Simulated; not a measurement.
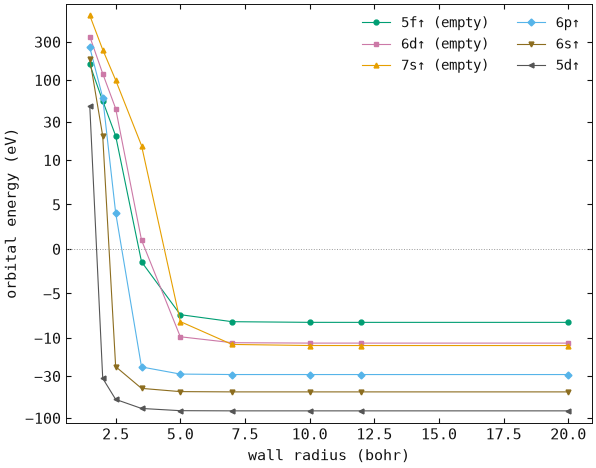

Ra²⁺ (Z = 88, 86 electrons) in the configuration [Rn]. It is put inside a hard spherical wall of varying radius. Level of theory: scalar-relativistic Kohn-Sham, PBEsol, spin-polarised, spherical densities, finite nucleus. Computed with the in-house radial solver. The plot shows the outer orbital energies (spin up), on a scale that is linear within ±10 eV and logarithmic beyond.

How do the levels move, and do any cross?

Answer. The levels rise as the wall closes in: 6p↑ goes from −28.7 eV at 20 bohr to 255.1 eV at 1.5 bohr and passes zero between 3.5 and 2.5 bohr. On compression 5f↑ drops below 6d↑ between 5 and 3.5 bohr, 5f↑ drops below 7s↑ between 5 and 3.5 bohr, 5f↑ drops below 6p↑ between 2.5 and 2 bohr and 5f↑ drops below 6s↑ between 2 and 1.5 bohr; in each crossing pair the level of higher l rises less. The fastest to rise is 7s↑ (by 652.6 eV), the slowest 5d↑ (by 128.6 eV): the wall presses hardest on the most extended orbitals.

Run times: 9 timed runs behind this took 0.29 to 0.33 s of wall time each (median 0.31 s), on one thread (processor not recorded).
